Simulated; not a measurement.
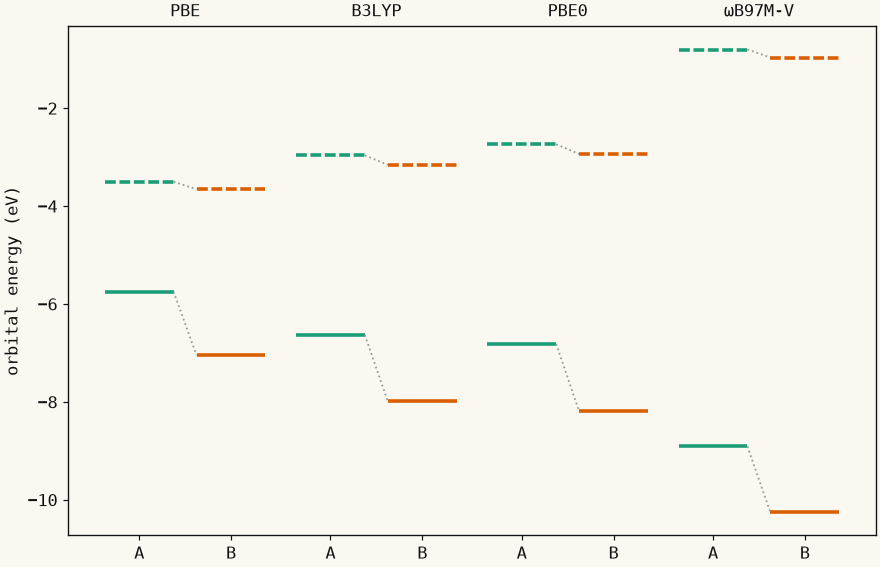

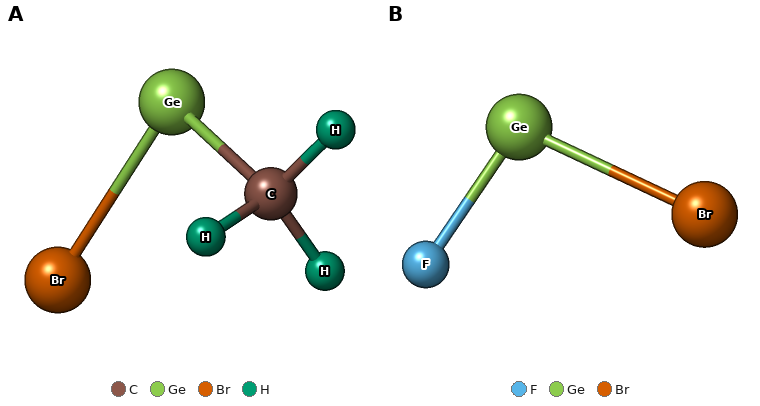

One change: A, CH₃BrGe (SMILES [CH3][Ge][Br]), becomes B, GeBrF (SMILES [F][Ge][Br]). CH₃ on Ge is replaced by F. HOMO (solid) and LUMO (dashed) computed in def2-TZVPP at PBE0-D4/def2-TZVP geometries, both minima by their frequencies, gas phase.

What does the change do to HOMO and LUMO?

PBE: the HOMO falls by 1.30 eV, the LUMO falls by 0.16 eV, and the separation goes from 2.25 to 3.39 eV. B3LYP: the HOMO falls by 1.35 eV, the LUMO falls by 0.20 eV, and the separation goes from 3.67 to 4.83 eV. PBE0: the HOMO falls by 1.37 eV, the LUMO falls by 0.20 eV, and the separation goes from 4.08 to 5.25 eV. ωB97M-V: the HOMO falls by 1.35 eV, the LUMO falls by 0.16 eV, and the separation goes from 8.11 to 9.29 eV.

Do the functionals agree on the effect?

They agree on the direction for both levels; the HOMO shift lies between −1.37 and −1.30 eV and the LUMO shift between −0.20 and −0.16 eV, while the separations themselves differ by up to 5.9 eV between functionals.
